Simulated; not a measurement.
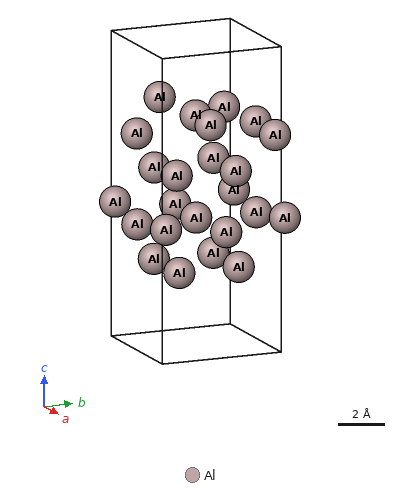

**Figure 1.** The structure as given in the input (spheres-only view of the cell of the calculation, with the vacuum cut short, seen slightly off an axis). An atom can appear more than once, as a periodic image.

## Molecular dynamics, with input and output: Al (part 1 of 5)

System: Al (slab, 16 atoms in the cell).
Method: DFT PBE, scalar-relativistic, plane waves, PAW, PAW set soft_1, no spin polarisation.

The input holds or restrains some coordinates. It belongs to a series of runs on one base structure; here: dynamics from the last frame of the run before.

## The input
```yaml
crystal:
  lattice:
    - [5.727565, 0.0, 0.0]
    - [0.0, 5.727565, 0.0]
    - [0.0, 0.0, 18.075]
  atoms:
    - { symbol: Al, position: [0.25, 0.25, 0.055325] }
    - { symbol: Al, position: [0.75, 0.25, 0.055325] }
    - { symbol: Al, position: [0.25, 0.75, 0.055325] }
    - { symbol: Al, position: [0.75, 0.75, 0.055325] }
    - { symbol: Al, position: [0.00874606, 0.0275775, 0.18923535] }
    - { symbol: Al, position: [0.5197165, -0.00433149, 0.16931325] }
    - { symbol: Al, position: [-0.0120131, 0.54288269, 0.16616523] }
    - { symbol: Al, position: [0.49572592, 0.50107646, 0.16913958] }
    - { symbol: Al, position: [0.27406482, 0.24354632, 0.28768368] }
    - { symbol: Al, position: [0.7880476, 0.21185199, 0.3045555] }
    - { symbol: Al, position: [0.26975297, 0.74269779, 0.29646185] }
    - { symbol: Al, position: [0.79593882, 0.70546987, 0.3017297] }
    - { symbol: Al, position: [0.02538263, -0.06243788, 0.40208716] }
    - { symbol: Al, position: [0.55037207, -0.02214954, 0.40126093] }
    - { symbol: Al, position: [-0.0303453, 0.41947104, 0.43840207] }
    - { symbol: Al, position: [0.48388089, 0.50196404, 0.4262406] }
basis:
  ecutwfc: 420.0
kpoints:
  mp_grid: { grid: [3, 3, 1] }
hamiltonian:
  xc: pbe
  pseudopotentials: { kind: paw, paw: { folder: soft_1 } }
scf:
  occupations: { method: fermi_dirac, width: 0.15 }
  lower_state_search: "off"
md:
  timestep: 2
  n_steps: 190
  ensemble: nvt_nose_hoover
  temperature: 1800.0
  initial_velocities: maxwell_boltzmann
  seed: 555929
  nose_hoover: { tau: 200.0, chain_length: 3 }
  constraints: [{ sites: [0, 1, 2, 3] }]
```

Run as:
```bash
dft run input.yaml --threads 1 --pin off --max-ram 3072MiB --backend cpu --events-out ev --progress --plain --runs-dir out
```

## Log
```
Warning: md: disabling space-group detection — thermal motion breaks the input geometry's symmetry, so no spatial operation reduces the k-mesh or symmetrises the density; time reversal is kept, so that k and −k are solved as one point where they differ and the mesh holds both, and exact exchange and, on two spinor components, a DFT+U term hold to it where the run has them: on two components no moment then forms, and a state that bears one, which a typed moment (crystal.atoms[].spin; refused beside efield: under a hybrid functional) reaches, can lie lower, under hf by electronvolts; crystal.symmetry.detect: false (a key that needs symmetry detection or time reversal refuses this as the deck is read) with time_reversal: false beside it drops time reversal too
band count auto-derived: 42 (N_el = 48.0; filled up to band 24; 40 by the electrons, moments and atoms)
Engine: dft, aarch64-unknown-linux-gnu
Pseudopotentials: kind: paw
Pseudopotential: Al, paw, valence charge 3, recommended cutoff 420 eV (normal), [file]
Functional definition: PBE
  parameter kappa = 0.804
  parameter beta = 0.06672455060314922
  exchange = pbe_x(kappa = kappa, mu = beta*pi^2/3)
  correlation = pbe_c(beta = beta)
Crystal: 16 atoms, lattice volume = 592.950 Å³
Basis set: ecut = 420 eV, 11641 PW (Γ), exchange–correlation on 80×80×250 points (8 copies of the dense FFT grid, shifted against one another)
Bands: 42, of which v1, the nominal top of the filled ones, is band 24 counted from 1 (23 counted from 0)
Symmetry: 1 space group operations
k-points: 5 of 9 (time reversal used)
Non-local potential: Al, projectors of the file, l = 0: 2, l = 1: 2, l = 2: 1
PAW form: soft (Blöchl's): semilocal exchange-correlation on the pseudo side does not see the compensation charge
PAW one-centre angular grid: Al, 110 points (default); XC on 64 Gauss nodes
Initial density: superposition of atomic densities (neutral atoms: chi_scale 0, normalization atom)
Initial wavefunctions: pseudopotential atomic-orbital guess
Functional: x = pbe(κ = 0.804, μ = 0.2195149727645171), c = pbe(β = 0.06672455060314922)
SCF iter   1: F=—  HF=-8597.820655 eV  |F-HF|=—  |Δ(HF+E_count)|=         —  Δρ=1.88e-2  dr2=1.60e1  ethr=3.10e-3  ⟨swp⟩=8.8  Hψ=1275  notcnv=0
preconditioner: auto → LDOS  [metal: Δε(μ)=0.007 eV  Ē_g=6.267 eV  σ=0.150 eV  W_gap=0.01  n_scr=66 (ndim 8)  ℏωp=10.6 eV  f_vac=0.347  D(μ)=7.35/eV (n_scr^D=28)  β→1.0]
SCF iter   2: F=—  HF=-8595.573572 eV  |F-HF|=—  |Δ(HF+E_count)|=    2.25e0  Δρ=8.54e-3  dr2=1.02e0  ethr=3.10e-3  ⟨swp⟩=6.8  Hψ=550  notcnv=0  defer=1
SCF iter   3: F=—  HF=-8595.478871 eV  |F-HF|=—  |Δ(HF+E_count)|=   9.47e-2  Δρ=2.35e-3  dr2=1.46e-1  ethr=2.13e-3  ⟨swp⟩=4.4  Hψ=477  notcnv=0
SCF iter   4: F=—  HF=-8595.447635 eV  |F-HF|=—  |Δ(HF+E_count)|=   3.12e-2  Δρ=4.48e-4  dr2=7.33e-3  ethr=3.04e-4  ⟨swp⟩=2.2  Hψ=347  notcnv=0
SCF iter   5: F=—  HF=-8595.447264 eV  |F-HF|=—  |Δ(HF+E_count)|=   3.71e-4  Δρ=1.42e-4  dr2=4.01e-4  ethr=1.53e-5  ⟨swp⟩=2.0  Hψ=335  notcnv=0
SCF iter   6: F=—  HF=-8595.447317 eV  |F-HF|=—  |Δ(HF+E_count)|=   5.30e-5  Δρ=3.49e-5  dr2=1.93e-5  ethr=8.35e-7  ⟨swp⟩=3.2  Hψ=357  notcnv=0
SCF iter   7: F=—  HF=-8595.447242 eV  |F-HF|=—  |Δ(HF+E_count)|=   7.51e-5  Δρ=1.23e-5  dr2=2.48e-6  ethr=4.01e-8  ⟨swp⟩=2.2  Hψ=352  notcnv=0
SCF iter   8: F=—  HF=-8595.447198 eV  |F-HF|=—  |Δ(HF+E_count)|=   4.39e-5  Δρ=2.72e-6  dr2=1.09e-7  ethr=5.18e-9  ⟨swp⟩=2.4  Hψ=362  notcnv=0
SCF iter   9: F=-8595.447198 eV  HF=-8595.447198 eV  |F-HF|=4.49e-9  |Δ(HF+E_count)|=   4.74e-8  Δρ=8.06e-7  dr2=8.29e-9  ethr=3.33e-11  ⟨swp⟩=5.0  Hψ=747  notcnv=0
SCF 1 converged in 9 iterations: F = -8595.447198 eV  dr2 = 8.29e-9
  greatest PAW one-centre occupation: 0.496 electrons in one spin orbital (limit 2), on the Al atom at site 14 (counted from 0), in its partial waves of l = 0
md step     0: t =     0.00 fs  T =  1800.0 K  F+E_penalty+E_count = -8595.44719786 eV  E_kin = 2.792016 eV  conserved = -8592.65518188 eV  (9 SCF iters)
Initial density: handed on by an earlier stage of this run
Initial wavefunctions: those handed on with the density
iter 1 solved again at ethr=2.25e-5 eV; its pass at ethr=3.10e-3 eV (dr2=1.08e-2 eV) is discarded
SCF iter   1: F=—  HF=-8595.489563 eV  |F-HF|=—  |Δ(HF+E_count)|=         —  Δρ=7.46e-4  dr2=1.30e-2  ethr=2.25e-5  ⟨swp⟩=2.4  Hψ=1247  notcnv=0
preconditioner: auto → LDOS  [metal: Δε(μ)=0.169 eV  Ē_g=6.059 eV  σ=0.150 eV  W_gap=0.27  n_scr=66 (ndim 8)  ℏωp=10.6 eV  f_vac=0.371  D(μ)=7.69/eV (n_scr^D=36)  β→1.0]
SCF iter   2: F=—  HF=-8595.487308 eV  |F-HF|=—  |Δ(HF+E_count)|=   2.26e-3  Δρ=4.24e-4  dr2=3.24e-3  ethr=2.25e-5  ⟨swp⟩=2.2  Hψ=325  notcnv=0
SCF iter   3: F=—  HF=-8595.486753 eV  |F-HF|=—  |Δ(HF+E_count)|=   5.55e-4  Δρ=7.57e-5  dr2=1.25e-4  ethr=6.75e-6  ⟨swp⟩=2.2  Hψ=331  notcnv=0
SCF iter   4: F=—  HF=-8595.486734 eV  |F-HF|=—  |Δ(HF+E_count)|=   1.95e-5  Δρ=1.55e-5  dr2=4.00e-6  ethr=2.61e-7  ⟨swp⟩=2.2  Hψ=333  notcnv=0
SCF iter   5: F=—  HF=-8595.486613 eV  |F-HF|=—  |Δ(HF+E_count)|=   1.20e-4  Δρ=4.36e-6  dr2=1.90e-7  ethr=8.33e-9  ⟨swp⟩=2.4  Hψ=346  notcnv=0
SCF iter   6: F=-8595.486614 eV  HF=-8595.486614 eV  |F-HF|=7.93e-9  |Δ(HF+E_count)|=   6.57e-8  Δρ=1.07e-6  dr2=1.52e-8  ethr=3.33e-11  ⟨swp⟩=5.8  Hψ=773  notcnv=0
SCF 2 converged in 6 iterations: F = -8595.486614 eV  dr2 = 1.52e-8
  greatest PAW one-centre occupation: 0.495 electrons in one spin orbital (limit 2), on the Al atom at site 14 (counted from 0), in its partial waves of l = 0
md step     1: t =     2.00 fs  T =  1825.3 K  F+E_penalty+E_count = -8595.48661352 eV  E_kin = 2.831278 eV  conserved = -8592.65533412 eV  (6 SCF iters)
[... from here on the SCF iterations and repeated set-up lines of each step are left out, up to the last step ...]
SCF 3 converged in 6 iterations: F = -8595.508140 eV  dr2 = 1.46e-8
md step     2: t =     4.00 fs  T =  1839.1 K  F+E_penalty+E_count = -8595.50814011 eV  E_kin = 2.852654 eV  conserved = -8592.65547699 eV  (6 SCF iters)
md step     3: t =     6.00 fs  T =  1840.1 K  F+E_penalty+E_count = -8595.50978303 eV  E_kin = 2.854148 eV  conserved = -8592.65560481 eV  (6 SCF iters)
md step     4: t =     8.00 fs  T =  1827.2 K  F+E_penalty+E_count = -8595.48991417 eV  E_kin = 2.834142 eV  conserved = -8592.65570919 eV  (6 SCF iters)
md step     5: t =    10.00 fs  T =  1799.7 K  F+E_penalty+E_count = -8595.44742399 eV  E_kin = 2.791543 eV  conserved = -8592.65577799 eV  (3 SCF iters)
md step     6: t =    12.00 fs  T =  1757.4 K  F+E_penalty+E_count = -8595.38192890 eV  E_kin = 2.725994 eV  conserved = -8592.65579312 eV  (3 SCF iters)
md step     7: t =    14.00 fs  T =  1700.8 K  F+E_penalty+E_count = -8595.29402916 eV  E_kin = 2.638129 eV  conserved = -8592.65573440 eV  (3 SCF iters)
md step     8: t =    16.00 fs  T =  1631.0 K  F+E_penalty+E_count = -8595.18558549 eV  E_kin = 2.529840 eV  conserved = -8592.65558511 eV  (3 SCF iters)
md step     9: t =    18.00 fs  T =  1550.2 K  F+E_penalty+E_count = -8595.05994880 eV  E_kin = 2.404504 eV  conserved = -8592.65533618 eV  (3 SCF iters)
md step    10: t =    20.00 fs  T =  1461.6 K  F+E_penalty+E_count = -8594.92205178 eV  E_kin = 2.267063 eV  conserved = -8592.65499348 eV  (6 SCF iters)
md step    11: t =    22.00 fs  T =  1369.3 K  F+E_penalty+E_count = -8594.77827522 eV  E_kin = 2.123888 eV  conserved = -8592.65458110 eV  (4 SCF iters)
md step    12: t =    24.00 fs  T =  1278.0 K  F+E_penalty+E_count = -8594.63604139 eV  E_kin = 1.982372 eV  conserved = -8592.65413900 eV  (3 SCF iters)
md step    13: t =    26.00 fs  T =  1192.9 K  F+E_penalty+E_count = -8594.50316447 eV  E_kin = 1.850286 eV  conserved = -8592.65371644 eV  (3 SCF iters)
md step    14: t =    28.00 fs  T =  1118.6 K  F+E_penalty+E_count = -8594.38706778 eV  E_kin = 1.735010 eV  conserved = -8592.65336110 eV  (3 SCF iters)
md step    15: t =    30.00 fs  T =  1059.1 K  F+E_penalty+E_count = -8594.29401654 eV  E_kin = 1.642776 eV  conserved = -8592.65311106 eV  (3 SCF iters)
md step    16: t =    32.00 fs  T =  1017.4 K  F+E_penalty+E_count = -8594.22850410 eV  E_kin = 1.578058 eV  conserved = -8592.65299055 eV  (3 SCF iters)
md step    17: t =    34.00 fs  T =   994.9 K  F+E_penalty+E_count = -8594.19286386 eV  E_kin = 1.543190 eV  conserved = -8592.65300870 eV  (3 SCF iters)
md step    18: t =    36.00 fs  T =   991.7 K  F+E_penalty+E_count = -8594.18711333 eV  E_kin = 1.538206 eV  conserved = -8592.65316091 eV  (3 SCF iters)
md step    19: t =    38.00 fs  T =  1006.3 K  F+E_penalty+E_count = -8594.20901034 eV  E_kin = 1.560898 eV  conserved = -8592.65343073 eV  (3 SCF iters)
md step    20: t =    40.00 fs  T =  1036.1 K  F+E_penalty+E_count = -8594.25431417 eV  E_kin = 1.607075 eV  conserved = -8592.65378838 eV  (6 SCF iters)
md step    21: t =    42.00 fs  T =  1077.3 K  F+E_penalty+E_count = -8594.31725462 eV  E_kin = 1.671027 eV  conserved = -8592.65419256 eV  (4 SCF iters)
md step    22: t =    44.00 fs  T =  1125.7 K  F+E_penalty+E_count = -8594.39118310 eV  E_kin = 1.746167 eV  conserved = -8592.65459627 eV  (3 SCF iters)
md step    23: t =    46.00 fs  T =  1177.1 K  F+E_penalty+E_count = -8594.46931996 eV  E_kin = 1.825772 eV  conserved = -8592.65495460 eV  (3 SCF iters)
md step    24: t =    48.00 fs  T =  1227.3 K  F+E_penalty+E_count = -8594.54546039 eV  E_kin = 1.903672 eV  conserved = -8592.65523452 eV  (3 SCF iters)
md step    25: t =    50.00 fs  T =  1273.1 K  F+E_penalty+E_count = -8594.61450470 eV  E_kin = 1.974781 eV  conserved = -8592.65542017 eV  (3 SCF iters)
md step    26: t =    52.00 fs  T =  1312.2 K  F+E_penalty+E_count = -8594.67274094 eV  E_kin = 2.035377 eV  conserved = -8592.65551144 eV  (3 SCF iters)
md step    27: t =    54.00 fs  T =  1343.0 K  F+E_penalty+E_count = -8594.71788897 eV  E_kin = 2.083151 eV  conserved = -8592.65551943 eV  (3 SCF iters)
md step    28: t =    56.00 fs  T =  1364.9 K  F+E_penalty+E_count = -8594.74897554 eV  E_kin = 2.117099 eV  conserved = -8592.65546002 eV  (3 SCF iters)
md step    29: t =    58.00 fs  T =  1377.9 K  F+E_penalty+E_count = -8594.76612542 eV  E_kin = 2.137307 eV  conserved = -8592.65534929 eV  (3 SCF iters)
md step    30: t =    60.00 fs  T =  1382.7 K  F+E_penalty+E_count = -8594.77032769 eV  E_kin = 2.144732 eV  conserved = -8592.65520379 eV  (7 SCF iters)
md step    31: t =    62.00 fs  T =  1380.3 K  F+E_penalty+E_count = -8594.76319479 eV  E_kin = 2.140949 eV  conserved = -8592.65504135 eV  (3 SCF iters)
md step    32: t =    64.00 fs  T =  1371.8 K  F+E_penalty+E_count = -8594.74670131 eV  E_kin = 2.127901 eV  conserved = -8592.65488154 eV  (3 SCF iters)
md step    33: t =    66.00 fs  T =  1358.8 K  F+E_penalty+E_count = -8594.72288327 eV  E_kin = 2.107588 eV  conserved = -8592.65474695 eV  (3 SCF iters)
md step    34: t =    68.00 fs  T =  1342.1 K  F+E_penalty+E_count = -8594.69350448 eV  E_kin = 2.081743 eV  conserved = -8592.65466029 eV  (3 SCF iters)
md step    35: t =    70.00 fs  T =  1322.6 K  F+E_penalty+E_count = -8594.65973565 eV  E_kin = 2.051515 eV  conserved = -8592.65463719 eV  (3 SCF iters)
md step    36: t =    72.00 fs  T =  1300.5 K  F+E_penalty+E_count = -8594.62192577 eV  E_kin = 2.017244 eV  conserved = -8592.65468077 eV  (3 SCF iters)
md step    37: t =    74.00 fs  T =  1275.5 K  F+E_penalty+E_count = -8594.57955442 eV  E_kin = 1.978417 eV  conserved = -8592.65477756 eV  (2 SCF iters)
md step    38: t =    76.00 fs  T =  1246.7 K  F+E_penalty+E_count = -8594.53142272 eV  E_kin = 1.933857 eV  conserved = -8592.65489859 eV  (3 SCF iters)
md step    39: t =    78.00 fs  T =  1213.4 K  F+E_penalty+E_count = -8594.47607978 eV  E_kin = 1.882142 eV  conserved = -8592.65500323 eV  (3 SCF iters)
md step    40: t =    80.00 fs  T =  1174.8 K  F+E_penalty+E_count = -8594.41241563 eV  E_kin = 1.822193 eV  conserved = -8592.65504549 eV  (6 SCF iters)
md step    41: t =    82.00 fs  T =  1130.7 K  F+E_penalty+E_count = -8594.34029879 eV  E_kin = 1.753900 eV  conserved = -8592.65498762 eV  (4 SCF iters)
md step    42: t =    84.00 fs  T =  1082.2 K  F+E_penalty+E_count = -8594.26111641 eV  E_kin = 1.678653 eV  conserved = -8592.65480811 eV  (3 SCF iters)
md step    43: t =    86.00 fs  T =  1031.3 K  F+E_penalty+E_count = -8594.17808041 eV  E_kin = 1.599651 eV  conserved = -8592.65450599 eV  (3 SCF iters)
md step    44: t =    88.00 fs  T =   981.1 K  F+E_penalty+E_count = -8594.09619917 eV  E_kin = 1.521872 eV  conserved = -8592.65410635 eV  (3 SCF iters)
md step    45: t =    90.00 fs  T =   935.9 K  F+E_penalty+E_count = -8594.02186451 eV  E_kin = 1.451660 eV  conserved = -8592.65365917 eV  (3 SCF iters)
md step    46: t =    92.00 fs  T =   900.0 K  F+E_penalty+E_count = -8593.96207552 eV  E_kin = 1.395969 eV  conserved = -8592.65323245 eV  (3 SCF iters)
md step    47: t =    94.00 fs  T =   877.7 K  F+E_penalty+E_count = -8593.92341117 eV  E_kin = 1.361347 eV  conserved = -8592.65289868 eV  (3 SCF iters)
md step    48: t =    96.00 fs  T =   872.2 K  F+E_penalty+E_count = -8593.91094305 eV  E_kin = 1.352865 eV  conserved = -8592.65271785 eV  (3 SCF iters)
md step    49: t =    98.00 fs  T =   885.3 K  F+E_penalty+E_count = -8593.92732939 eV  E_kin = 1.373226 eV  conserved = -8592.65272276 eV  (3 SCF iters)
md step    50: t =   100.00 fs  T =   916.9 K  F+E_penalty+E_count = -8593.97231375 eV  E_kin = 1.422262 eV  conserved = -8592.65291125 eV  (6 SCF iters)
md step    51: t =   102.00 fs  T =   965.1 K  F+E_penalty+E_count = -8594.04275814 eV  E_kin = 1.496962 eV  conserved = -8592.65324646 eV  (3 SCF iters)
md step    52: t =   104.00 fs  T =  1026.4 K  F+E_penalty+E_count = -8594.13320020 eV  E_kin = 1.592007 eV  conserved = -8592.65366612 eV  (3 SCF iters)
md step    53: t =   106.00 fs  T =  1096.4 K  F+E_penalty+E_count = -8594.23678266 eV  E_kin = 1.700676 eV  conserved = -8592.65409950 eV  (3 SCF iters)
md step    54: t =   108.00 fs  T =  1170.7 K  F+E_penalty+E_count = -8594.34632162 eV  E_kin = 1.815889 eV  conserved = -8592.65448396 eV  (3 SCF iters)
md step    55: t =   110.00 fs  T =  1245.0 K  F+E_penalty+E_count = -8594.45527573 eV  E_kin = 1.931167 eV  conserved = -8592.65477517 eV  (3 SCF iters)
md step    56: t =   112.00 fs  T =  1316.0 K  F+E_penalty+E_count = -8594.55844137 eV  E_kin = 2.041322 eV  conserved = -8592.65495305 eV  (3 SCF iters)
md step    57: t =   114.00 fs  T =  1381.5 K  F+E_penalty+E_count = -8594.65229326 eV  E_kin = 2.142801 eV  conserved = -8592.65502191 eV  (3 SCF iters)
md step    58: t =   116.00 fs  T =  1440.1 K  F+E_penalty+E_count = -8594.73498160 eV  E_kin = 2.233697 eV  conserved = -8592.65500266 eV  (3 SCF iters)
md step    59: t =   118.00 fs  T =  1491.5 K  F+E_penalty+E_count = -8594.80605938 eV  E_kin = 2.313488 eV  conserved = -8592.65492575 eV  (3 SCF iters)
md step    60: t =   120.00 fs  T =  1536.1 K  F+E_penalty+E_count = -8594.86604660 eV  E_kin = 2.382616 eV  conserved = -8592.65482508 eV  (7 SCF iters)
md step    61: t =   122.00 fs  T =  1574.4 K  F+E_penalty+E_count = -8594.91594524 eV  E_kin = 2.442009 eV  conserved = -8592.65472995 eV  (3 SCF iters)
md step    62: t =   124.00 fs  T =  1607.0 K  F+E_penalty+E_count = -8594.95680651 eV  E_kin = 2.492660 eV  conserved = -8592.65466006 eV  (3 SCF iters)
md step    63: t =   126.00 fs  T =  1634.5 K  F+E_penalty+E_count = -8594.98942342 eV  E_kin = 2.535314 eV  conserved = -8592.65462355 eV  (3 SCF iters)
md step    64: t =   128.00 fs  T =  1657.1 K  F+E_penalty+E_count = -8595.01418799 eV  E_kin = 2.570332 eV  conserved = -8592.65461793 eV  (3 SCF iters)
md step    65: t =   130.00 fs  T =  1674.7 K  F+E_penalty+E_count = -8595.03110954 eV  E_kin = 2.597699 eV  conserved = -8592.65463212 eV  (3 SCF iters)
md step    66: t =   132.00 fs  T =  1687.3 K  F+E_penalty+E_count = -8595.03995922 eV  E_kin = 2.617168 eV  conserved = -8592.65464977 eV  (2 SCF iters)
md step    67: t =   134.00 fs  T =  1694.6 K  F+E_penalty+E_count = -8595.04048301 eV  E_kin = 2.628466 eV  conserved = -8592.65465535 eV  (3 SCF iters)
md step    68: t =   136.00 fs  T =  1696.5 K  F+E_penalty+E_count = -8595.03262169 eV  E_kin = 2.631510 eV  conserved = -8592.65463687 eV  (3 SCF iters)
md step    69: t =   138.00 fs  T =  1693.3 K  F+E_penalty+E_count = -8595.01668547 eV  E_kin = 2.626584 eV  conserved = -8592.65458703 eV  (2 SCF iters)
```

Time and hardware: the PBE dynamics run behind this (16 atoms in its input) took 17 min on one thread of Arm Neoverse V2, with a peak memory of 0.68 GiB. The host was shared, and the program was a development build.
